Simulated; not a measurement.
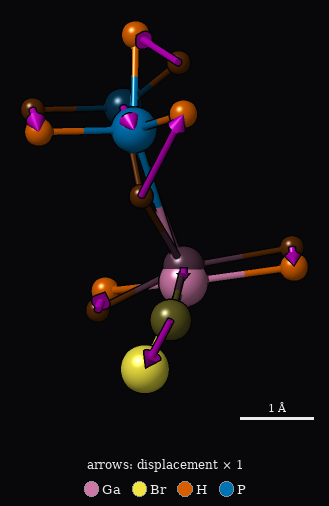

A relaxation of GaPH$_{5}$Br (started from a transition state, displaced along its imaginary mode). The starting structure is drawn faded, the final one solid; purple arrows show the displacements, at their true length. The two geometries are superimposed by the best rigid fit.

The picture is a ball-and-stick view, seen from a free direction.

Method: RKS PBE0-D4/def2-TZVP.

Input file:
```yaml
crystal:
  periodic: [false, false, false]
  atoms:
    - {symbol: Ga, position_ang: [-0.690699, -0.603548, -0.897321]}
    - {symbol: Br, position_ang: [0.811100, 1.154287, -1.752027]}
    - {symbol: H, position_ang: [-0.062221, -2.002029, -1.202865]}
    - {symbol: H, position_ang: [-2.157294, -0.062145, -0.894572]}
    - {symbol: H, position_ang: [0.512035, 0.542827, 0.064485]}
    - {symbol: P, position_ang: [0.116450, -0.092978, 1.375599]}
    - {symbol: H, position_ang: [1.523128, -0.197396, 1.537538]}
    - {symbol: H, position_ang: [-0.052501, 1.260982, 1.769162]}
basis:
  gaussian: {orbitals: def2-TZVP}
hamiltonian: {xc: pbe0, dispersion: d4}
relax: {f_tol: 0.005, max_steps: 200}
```

### What happened in the run?

After 32 accepted moves (33 points after the start) the energy has fallen by 29.2 kcal/mol. The largest force component goes from 1 to 0.003 eV/Å. The line search rejected the trial step at point 11 of the run, counted from 0. The forces were under the threshold at step 15 (counted from 0), but the run went on from there. The largest move after the best rigid fit is that of H5, 1.54 Å. Largest moves by element: H 1.54 Å, Br 0.86 Å, P 0.59 Å, Ga 0.22 Å. Some distances before and after: Br2–H5 1.940 → 3.604 Å, Ga1–H5 1.920 → 3.343 Å, H5–P6 1.510 → 1.407 Å, Ga1–Br2 2.465 → 2.363 Å. Bond angles that change, for instance: Ga1–P6–H5 51.1° → 113.6°, H5–P6–H7 82.6° → 99.4°, Ga1–P6–H8 114.5° → 127.2°.

The PBE0-D4/def2-TZVP run behind this (8 atoms in its input) took 1.8 min of wall time on 4 threads (processor not recorded). The program was a development build.
